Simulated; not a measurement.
Pt: single-point calculation

System: Pt (Pm-3m, 1 atom in the cell).
Method: DFT, LDA, plane waves, PAW.

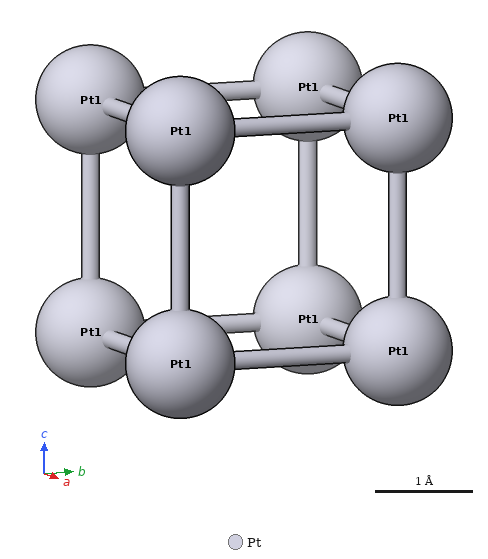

Fig. 1: The structure as given in the input (ball-and-stick view of the cell of the calculation, seen slightly off an axis; atoms are numbered from 1 in the order of the input). An atom can appear more than once, as a periodic image.

### What the run reported

| quantity | value |
| --- | --- |
| outcome | refused by the program |
| space group (tolerance 0.01 Å) | Pm-3m (221) |
| hardware | 1 thread of Arm Neoverse V1, 112 GiB of memory available, shared host |

This input holds a deliberate fault: too few bands (`scf.n_extra_bands` and `scf.occupations`). Smearing needs empty bands above the Fermi level. The program refused the input: “inconsistent input (scf.n_extra_bands, scf.occupations.method): n_bands = 9 leaves no empty band above the 9 bands per channel that the deck's 18 electrons occupy, and the occupations search for the Fermi level (a smearing at a finite width, or tetrahedra): a level found among occupied bands alone can fill a metal as an insulator …”

### Input file
```yaml
crystal:
  lattice:
    - [2.4346290923, 0.0, 0.0]
    - [0.0, 2.4346290923, 0.0]
    - [0.0, 0.0, 2.4346290923]
  atoms:
    - { symbol: Pt, position: [0.0, 0.0, 0.0] }
kpoints:
  mp_grid: { grid: [17, 17, 17] }
scf:
  occupations: { method: fermi_dirac, width: 0.3 }
  n_extra_bands: 0
  max_iter: 75
hamiltonian:
  xc: lda
  pseudopotentials: { kind: paw }
output:
  forces: true
  stress: true
  eigenvalues: true
  populations: true
```

Command:
```bash
dft run input.yaml --threads 1 --pin off --max-ram 2048MiB --backend cpu --events-out ev --progress --plain --runs-dir out
```

### Output
```
Error: inconsistent input (scf.n_extra_bands, scf.occupations.method): n_bands = 9 leaves no empty band above the 9 bands per channel that the deck's 18 electrons occupy, and the occupations search for the Fermi level (a smearing at a finite width, or tetrahedra): a level found among occupied bands alone can fill a metal as an insulator; raise scf.n_extra_bands until at least 10 bands are solved (omitted, it auto-derives to 13) (see scf.n_extra_bands in the input reference)
```

Cost: the run behind this lasted 0.13 s of wall time on one thread of Arm Neoverse V1. The machine was shared, and the program was a development build.
